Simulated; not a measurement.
**Geometry relaxation of C3F6**

The run: geometry relaxation of C3F6, SMILES FC(F)=C(F)C(F)(F)F. Method and program: HF/STO-3G, RHF.

The geometry comes from this level: PBE0-D4/def2-TZVP. Figures and captions count atoms from 1; the log counts them from 0 in places.

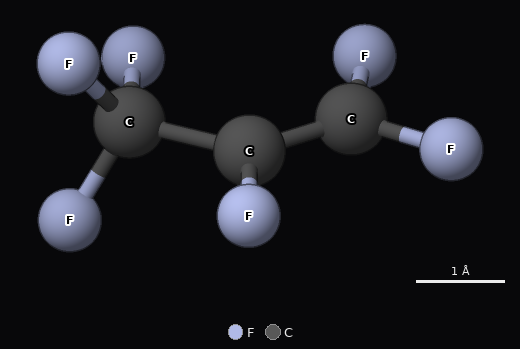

The input geometry (ball-and-stick view, seen at a tilt). Bond lengths as drawn: C–C 1.33 to 1.50 Å and C–F 1.30 to 1.34 Å.

Input
```yaml
crystal:
  periodic: [false, false, false]
  atoms:
    - {symbol: F, position_ang: [2.023520, -0.271130, 0.593250]}
    - {symbol: C, position_ang: [1.311770, -0.079850, -0.478440]}
    - {symbol: F, position_ang: [2.048190, -0.035240, -1.552840]}
    - {symbol: C, position_ang: [-0.006940, 0.057990, -0.514960]}
    - {symbol: F, position_ang: [-0.607110, 0.248910, -1.687470]}
    - {symbol: C, position_ang: [-0.955770, 0.025720, 0.641250]}
    - {symbol: F, position_ang: [-1.850240, -0.954150, 0.485310]}
    - {symbol: F, position_ang: [-1.637730, 1.171760, 0.718770]}
    - {symbol: F, position_ang: [-0.325700, -0.164010, 1.795120]}
basis:
  gaussian:
    orbitals: STO-3G
hamiltonian:
  xc: hf
relax:
  f_tol: 0.002
output: {orbitals: {seedname: orbitals}}
```

Launched with:
```bash
dft run input.yaml --threads 1 --pin off --max-ram 3480MiB --events-out events.jsonl --progress --plain --runs-dir runs
```

The program's output
```
The last accepted step is kept in runs//last_step.txt (removed where the run ends without a failure and the disk answers)
Functional definition: HF
  name "HF"
  exchange = exact_x
  correlation = 0
709 factors; integrals over basis functions are off by at most 1.3e-5 eV
mean field evaluation 1: about -19049.5653 eV, gradient 5.1e1 eV
mean field evaluation 2: about -19049.8891 eV, gradient 5.1e1 eV
mean field evaluation 4: about -19058.6450 eV, gradient 3.3e0 eV
mean field evaluation 8: about -19058.7009 eV, gradient 2.5e-4 eV
mean field -19058.70092003 eV, -700.3943403596 hartree, gradient 2.3e-5 eV, S^2 0.000000; 0 other end points of the search recorded, 0 dependent functions left out
the calculation of the forces begins
reference -19058.70092003 eV, -700.3943403596 hartree; 36, 36 occupied and 9, 9 virtual orbitals, 709 factors
relax step   1: F+E_penalty+E_count = -19058.70092003 eV  Δ(F+E_penalty+E_count) = +0.000e0 eV  max|allowed force component| = 2.751e0 eV/Å  Δτ_max = 0.0000 Å  (26 SCF iters, accepted)
these checks for a lower state are left out or cut short: starts, cluster_reference, orbital_swaps, neighbouring_geometries, increment
709 factors; integrals over basis functions are off by at most 1.3e-5 eV
mean field evaluation 16: about -19059.1317 eV, gradient 1.2e-5 eV
mean field -19059.13172034 eV, -700.4101719789 hartree, gradient 1.2e-5 eV, S^2 0.000000; 0 other end points of the search recorded, 0 dependent functions left out
the calculation of the forces begins
reference -19059.13172034 eV, -700.4101719789 hartree; 36, 36 occupied and 9, 9 virtual orbitals, 709 factors
relax step   2: F+E_penalty+E_count = -19059.13172034 eV  Δ(F+E_penalty+E_count) = -4.308e-1 eV  max|allowed force component| = 7.254e-1 eV/Å  Δτ_max = 0.0619 Å  (25 SCF iters, accepted)
these checks for a lower state are left out or cut short: starts, cluster_reference, orbital_swaps, neighbouring_geometries, increment
709 factors; integrals over basis functions are off by at most 1.3e-5 eV
mean field -19059.15559549 eV, -700.4110493745 hartree, gradient 1.8e-5 eV, S^2 0.000000; 0 other end points of the search recorded, 0 dependent functions left out
the calculation of the forces begins
reference -19059.15559549 eV, -700.4110493745 hartree; 36, 36 occupied and 9, 9 virtual orbitals, 709 factors
relax step   3: F+E_penalty+E_count = -19059.15559549 eV  Δ(F+E_penalty+E_count) = -2.388e-2 eV  max|allowed force component| = 1.534e-1 eV/Å  Δτ_max = 0.0302 Å  (25 SCF iters, accepted)
these checks for a lower state are left out or cut short: starts, cluster_reference, orbital_swaps, neighbouring_geometries, increment
709 factors; integrals over basis functions are off by at most 1.3e-5 eV
mean field -19059.15805188 eV, -700.4111396451 hartree, gradient 1.7e-5 eV, S^2 0.000000; 0 other end points of the search recorded, 0 dependent functions left out
the calculation of the forces begins
reference -19059.15805188 eV, -700.4111396451 hartree; 36, 36 occupied and 9, 9 virtual orbitals, 709 factors
relax step   4: F+E_penalty+E_count = -19059.15805188 eV  Δ(F+E_penalty+E_count) = -2.456e-3 eV  max|allowed force component| = 7.772e-2 eV/Å  Δτ_max = 0.0194 Å  (25 SCF iters, accepted)
these checks for a lower state are left out or cut short: starts, cluster_reference, orbital_swaps, neighbouring_geometries, increment
709 factors; integrals over basis functions are off by at most 1.3e-5 eV
mean field -19059.15757194 eV, -700.4111220078 hartree, gradient 1.8e-5 eV, S^2 0.000000; 0 other end points of the search recorded, 0 dependent functions left out
the calculation of the forces begins
reference -19059.15757194 eV, -700.4111220078 hartree; 36, 36 occupied and 9, 9 virtual orbitals, 709 factors
relax step   5: F+E_penalty+E_count = -19059.15757194 eV  Δ(F+E_penalty+E_count) = +4.799e-4 eV  max|allowed force component| = 2.667e-1 eV/Å  Δτ_max = 0.0187 Å  (25 SCF iters, rejected (line search))
these checks for a lower state are left out or cut short: starts, cluster_reference, orbital_swaps, neighbouring_geometries, increment
709 factors; integrals over basis functions are off by at most 1.3e-5 eV
mean field evaluation 32: about -19058.7405 eV, gradient 8.3e-1 eV
mean field -19059.15882820 eV, -700.4111681745 hartree, gradient 1.8e-5 eV, S^2 0.000000; 0 other end points of the search recorded, 0 dependent functions left out
the calculation of the forces begins
reference -19059.15882820 eV, -700.4111681745 hartree; 36, 36 occupied and 9, 9 virtual orbitals, 709 factors
relax step   6: F+E_penalty+E_count = -19059.15882820 eV  Δ(F+E_penalty+E_count) = -7.763e-4 eV  max|allowed force component| = 2.068e-2 eV/Å  Δτ_max = 0.0092 Å  (26 SCF iters, accepted)
these checks for a lower state are left out or cut short: starts, cluster_reference, orbital_swaps, neighbouring_geometries, increment
709 factors; integrals over basis functions are off by at most 1.3e-5 eV
mean field -19059.15899464 eV, -700.4111742911 hartree, gradient 1.8e-5 eV, S^2 0.000000; 0 other end points of the search recorded, 0 dependent functions left out
the calculation of the forces begins
reference -19059.15899464 eV, -700.4111742911 hartree; 36, 36 occupied and 9, 9 virtual orbitals, 709 factors
relax step   7: F+E_penalty+E_count = -19059.15899464 eV  Δ(F+E_penalty+E_count) = -1.664e-4 eV  max|allowed force component| = 5.934e-3 eV/Å  Δτ_max = 0.0077 Å  (26 SCF iters, accepted)
these checks for a lower state are left out or cut short: starts, cluster_reference, orbital_swaps, neighbouring_geometries, increment
709 factors; integrals over basis functions are off by at most 1.3e-5 eV
mean field -19059.15899455 eV, -700.4111742879 hartree, gradient 1.8e-5 eV, S^2 0.000000; 0 other end points of the search recorded, 0 dependent functions left out
the calculation of the forces begins
reference -19059.15899455 eV, -700.4111742879 hartree; 36, 36 occupied and 9, 9 virtual orbitals, 709 factors
relax step   8: F+E_penalty+E_count = -19059.15899455 eV  Δ(F+E_penalty+E_count) = +8.860e-8 eV  max|allowed force component| = 4.389e-3 eV/Å  Δτ_max = 0.0025 Å  (26 SCF iters, rejected (line search))
these checks for a lower state are left out or cut short: starts, cluster_reference, orbital_swaps, neighbouring_geometries, increment
709 factors; integrals over basis functions are off by at most 1.3e-5 eV
mean field -19059.15899602 eV, -700.4111743417 hartree, gradient 1.8e-5 eV, S^2 0.000000; 0 other end points of the search recorded, 0 dependent functions left out
the calculation of the forces begins
reference -19059.15899602 eV, -700.4111743417 hartree; 36, 36 occupied and 9, 9 virtual orbitals, 709 factors
relax step   9: F+E_penalty+E_count = -19059.15899602 eV  Δ(F+E_penalty+E_count) = -1.375e-6 eV  max|allowed force component| = 1.226e-3 eV/Å  Δτ_max = 0.0012 Å  (26 SCF iters, accepted)
709 factors; integrals over basis functions are off by at most 1.3e-5 eV
mean field evaluation 64: about -19059.1590 eV, gradient 1.1e-5 eV
```

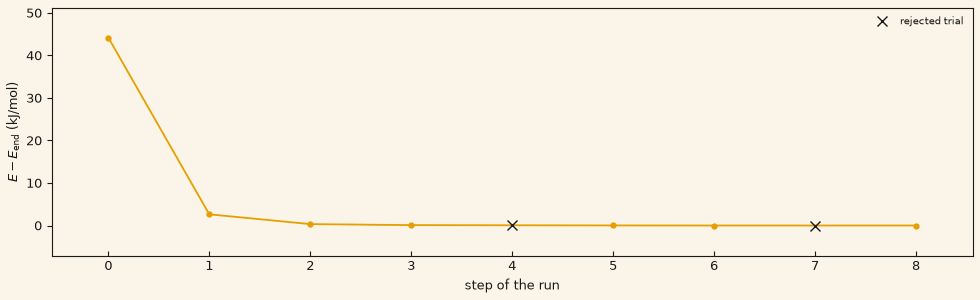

Progress of the relaxation, step by step (the first geometry is step 0 here and step 1 in the log).

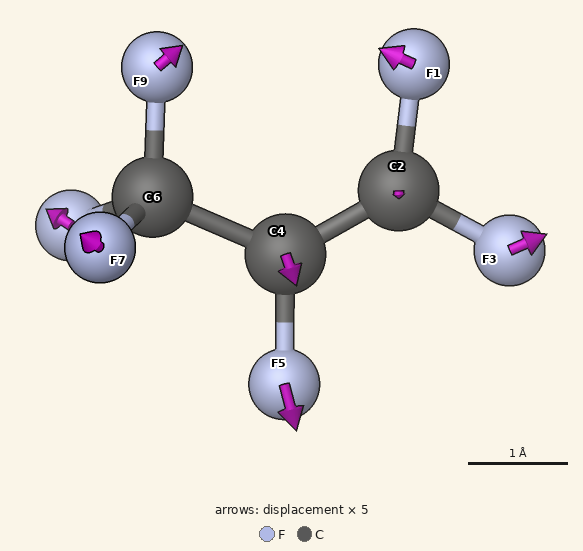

The starting structure with the displacements as pink arrows, magnified 5 times (ball-and-stick view, seen on its broad side). The two geometries are laid on each other by the best rigid fit. F5 moves most after the best rigid fit: 0.10 Å. By element the largest moves are F 0.10 Å, C 0.07 Å. Among the contacts that change: C4–C6 1.496 → 1.561 Å, C2–F3 1.303 → 1.349 Å, C6–F9 1.328 → 1.372 Å, C6–F7 1.336 → 1.374 Å. Among the angles that change: C2–C4–C6 127.4° → 123.2°, C2–C4–F5 119.2° → 121.4°, F5–C4–C6 113.4° → 115.5°. Over 8 geometry steps the energy falls by 44.2 kJ/mol. Largest force component: 2.8 eV/Å at the start, 0.0012 eV/Å at the end. The line search rejected the trial steps at points 4, 7 (counted from 0) and went back. (Atoms are counted from 1 in the order of the input.)

```
mean field -19059.15899602 eV, -700.4111743417 hartree, gradient 1.8e-5 eV, S^2 0.000000; 1 other end points of the search recorded, 0 dependent functions left out
the calculation of the forces begins
reference -19059.15899602 eV, -700.4111743417 hartree; 36, 36 occupied and 9, 9 virtual orbitals, 709 factors
Total energy: -19059.15899602 eV, -700.4111743417 hartree
Atom 0 at     1.972177    -0.274146     0.657832 Å, force    -0.000307    -0.000129    -0.000391 eV/Å
Atom 1 at     1.304192    -0.077491    -0.495668 Å, force     0.001226     0.000095    -0.000016 eV/Å
Atom 2 at     2.133629    -0.043305    -1.558980 Å, force     0.000233    -0.000027    -0.000031 eV/Å
Atom 3 at    -0.015623     0.066910    -0.585480 Å, force    -0.000837    -0.000137    -0.000357 eV/Å
Atom 4 at    -0.627185     0.263109    -1.786231 Å, force     0.000138    -0.000087     0.000034 eV/Å
Atom 5 at    -0.965204     0.025406     0.652854 Å, force    -0.000209     0.000301     0.000176 eV/Å
Atom 6 at    -1.881470    -0.991911     0.532487 Å, force     0.000052     0.000040    -0.000089 eV/Å
Atom 7 at    -1.663786     1.202944     0.772486 Å, force    -0.000455     0.000134     0.000040 eV/Å
Atom 8 at    -0.256740    -0.171517     1.810691 Å, force     0.000159    -0.000188     0.000635 eV/Å
Dipole moment:     0.136410    -0.009528    -0.039110 e Å
```

Trajectory as extended XYZ (Å, eV, eV/Å), 9 frames, from step=1 to step=9
```
9
Properties=species:S:1:pos:R:3:forces:R:3 step=1 energy=-19058.70092
F     2.0235   -0.2711    0.5933    1.5944  -0.4670   2.7507
C     1.3118   -0.0799   -0.4784   -2.6995   0.2500   0.2133
F     2.0482   -0.0352   -1.5528    1.7701   0.1171  -2.6713
C    -0.0069    0.0580   -0.5150    1.8392  -0.1345  -0.4711
F    -0.6071    0.2489   -1.6875   -1.0504   0.3429  -2.1270
C    -0.9558    0.0257    0.6412    0.2423  -0.0070  -0.1670
F    -1.8502   -0.9542    0.4853   -1.8506  -2.1277  -0.3474
F    -1.6377    1.1718    0.7188   -1.3912   2.4731   0.1577
F    -0.3257   -0.1640    1.7951    1.5457  -0.4471   2.6622
9
Properties=species:S:1:pos:R:3:forces:R:3 step=2 energy=-19059.13172
F     2.0298   -0.2753    0.6258    0.2242  -0.0827   0.5380
C     1.3193   -0.0794   -0.4900   -0.7254   0.0697   0.0398
F     2.0957   -0.0369   -1.5809    0.3912   0.0127  -0.4731
C    -0.0044    0.0613   -0.5479    0.5037  -0.0083  -0.3866
F    -0.6128    0.2564   -1.7487   -0.1270   0.0372  -0.2193
C    -0.9689    0.0253    0.6565   -0.0912   0.0012   0.0685
F    -1.8842   -0.9801    0.5065   -0.2881  -0.3839  -0.0276
F    -1.6664    1.1987    0.7457   -0.2070   0.4298   0.0619
F    -0.3081   -0.1700    1.8331    0.3195  -0.0758   0.3984
9
Properties=species:S:1:pos:R:3:forces:R:3 step=3 energy=-19059.15560
F     2.0062   -0.2751    0.6447   -0.0422   0.0026   0.0180
C     1.3125   -0.0783   -0.4929    0.0176  -0.0014  -0.0112
F     2.1155   -0.0394   -1.5770    0.0360  -0.0079   0.0409
C    -0.0080    0.0640   -0.5684   -0.0404   0.0212  -0.1534
F    -0.6150    0.2594   -1.7738   -0.0024  -0.0057   0.0539
C    -0.9708    0.0255    0.6568   -0.0409  -0.0026   0.0607
F    -1.8886   -0.9897    0.5212    0.0300   0.0249   0.0179
F    -1.6692    1.2055    0.7622    0.0240  -0.0336   0.0116
F    -0.2826   -0.1719    1.8271    0.0181   0.0024  -0.0382
9
Properties=species:S:1:pos:R:3:forces:R:3 step=4 energy=-19059.15805
F     1.9887   -0.2742    0.6530   -0.0485   0.0084  -0.0365
C     1.3077   -0.0779   -0.4935    0.0500   0.0007  -0.0364
F     2.1246   -0.0412   -1.5683   -0.0115  -0.0081   0.0777
C    -0.0124    0.0655   -0.5784   -0.0331   0.0088  -0.0493
F    -0.6195    0.2609   -1.7831    0.0057  -0.0072   0.0585
C    -0.9688    0.0255    0.6549    0.0005  -0.0030   0.0236
F    -1.8861   -0.9912    0.5281    0.0317   0.0396   0.0124
F    -1.6666    1.2050    0.7693    0.0233  -0.0469   0.0028
F    -0.2675   -0.1724    1.8180   -0.0182   0.0077  -0.0530
9
Properties=species:S:1:pos:R:3:forces:R:3 step=5 energy=-19059.15757 accepted=F
F     1.9822   -0.2736    0.6542   -0.0080  -0.0017   0.0181
C     1.3094   -0.0777   -0.4964    0.0777  -0.0002  -0.0604
F     2.1340   -0.0427   -1.5640    0.0078  -0.0026   0.0141
C    -0.0092    0.0656   -0.5822   -0.2667   0.0156   0.1034
F    -0.6363    0.2617   -1.7750    0.0845  -0.0040  -0.0432
C    -0.9661    0.0253    0.6542    0.0897  -0.0076  -0.0138
F    -1.8832   -0.9904    0.5249    0.0181   0.0117   0.0133
F    -1.6638    1.2044    0.7660    0.0151  -0.0176   0.0101
F    -0.2670   -0.1725    1.8182   -0.0181   0.0064  -0.0418
9
Properties=species:S:1:pos:R:3:forces:R:3 step=6 energy=-19059.15883
F     1.9797   -0.2736    0.6551   -0.0152   0.0027  -0.0006
C     1.3061   -0.0773   -0.4951    0.0076  -0.0023  -0.0150
F     2.1301   -0.0424   -1.5632    0.0008  -0.0013   0.0207
C    -0.0140    0.0662   -0.5824   -0.0038   0.0000   0.0034
F    -0.6244    0.2614   -1.7840   -0.0064   0.0007   0.0020
C    -0.9665    0.0254    0.6539   -0.0011   0.0008  -0.0001
F    -1.8838   -0.9908    0.5300    0.0053   0.0008   0.0018
F    -1.6645    1.2036    0.7710    0.0043  -0.0020   0.0019
F    -0.2628   -0.1725    1.8146    0.0084   0.0006  -0.0140
9
Properties=species:S:1:pos:R:3:forces:R:3 step=7 energy=-19059.15900
F     1.9726   -0.2730    0.6577    0.0013  -0.0013   0.0014
C     1.3044   -0.0773   -0.4958   -0.0059   0.0017   0.0012
F     2.1337   -0.0435   -1.5592   -0.0004   0.0001   0.0002
C    -0.0155    0.0667   -0.5854    0.0022  -0.0005   0.0010
F    -0.6272    0.2623   -1.7862   -0.0007  -0.0005  -0.0005
C    -0.9653    0.0254    0.6530    0.0028   0.0001  -0.0012
F    -1.8822   -0.9913    0.5319    0.0006   0.0001   0.0002
F    -1.6632    1.2033    0.7730    0.0003   0.0000   0.0000
F    -0.2572   -0.1725    1.8109   -0.0003   0.0002  -0.0022
9
Properties=species:S:1:pos:R:3:forces:R:3 step=8 energy=-19059.15900 accepted=F
F     1.9720   -0.2754    0.6577    0.0006   0.0020   0.0009
C     1.3042   -0.0775   -0.4957    0.0044  -0.0024  -0.0017
F     2.1336   -0.0428   -1.5589    0.0004  -0.0006   0.0002
C    -0.0156    0.0671   -0.5855   -0.0038   0.0004   0.0012
F    -0.6271    0.2633   -1.7862   -0.0003   0.0019  -0.0004
C    -0.9651    0.0256    0.6529   -0.0015  -0.0016   0.0001
F    -1.8809   -0.9922    0.5328   -0.0003  -0.0001   0.0003
F    -1.6643    1.2028    0.7721    0.0005   0.0000  -0.0002
F    -0.2567   -0.1707    1.8108    0.0001   0.0004  -0.0003
9
Properties=species:S:1:pos:R:3:forces:R:3 step=9 energy=-19059.15900
F     1.9722   -0.2741    0.6578   -0.0003  -0.0001  -0.0004
C     1.3042   -0.0775   -0.4957    0.0012   0.0001   0.0000
F     2.1336   -0.0433   -1.5590    0.0002   0.0000   0.0000
C    -0.0156    0.0669   -0.5855   -0.0008  -0.0001  -0.0004
F    -0.6272    0.2631   -1.7862    0.0001  -0.0001   0.0000
C    -0.9652    0.0254    0.6529   -0.0002   0.0003   0.0002
F    -1.8815   -0.9919    0.5325    0.0001   0.0000  -0.0001
F    -1.6638    1.2029    0.7725   -0.0005   0.0001   0.0000
F    -0.2567   -0.1715    1.8107    0.0002  -0.0002   0.0006
```

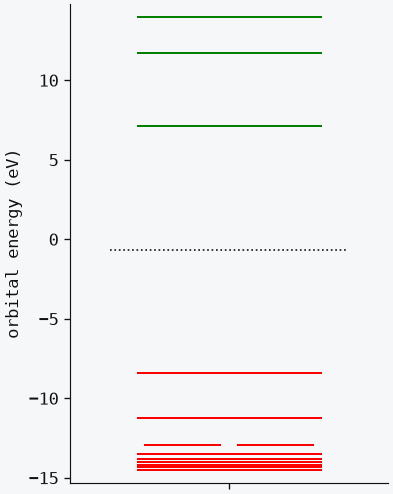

Orbital energies near the frontier; the dotted line parts filled from empty levels, and levels within 0.02 eV of each other stand side by side. Highest filled −8.42 eV, lowest empty 7.12 eV, 15.54 eV apart.

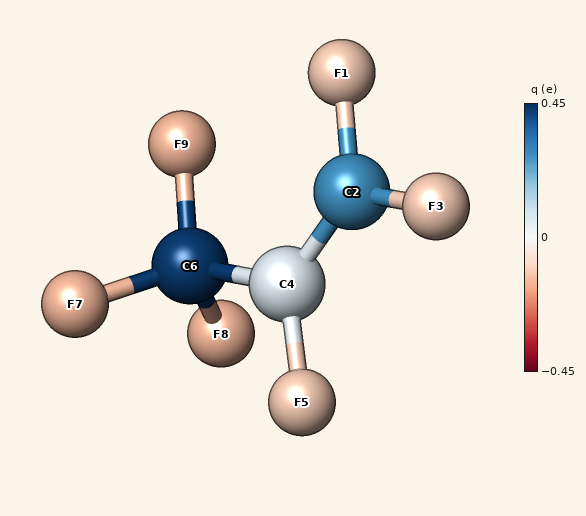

Mulliken charges, as the colour of each atom (ball-and-stick view, seen at a tilt; atoms are numbered from 1 in the order of the input). By element: F −0.14 to −0.11 and C +0.05 to +0.43 e.

Results in brief

```csv
quantity,value
outcome,converged
total energy,−700.411174 hartree
basis functions,45
largest force,0.001 eV/Å
SCF solution under orbital rotations,stable
HOMO,−8.42 eV
LUMO,7.12 eV
dipole moment,0.68 D
hardware,"1 thread of Arm Neoverse V2, 24 GiB of memory available, shared host"
wall time,11 s
peak memory,0.11 GiB
```
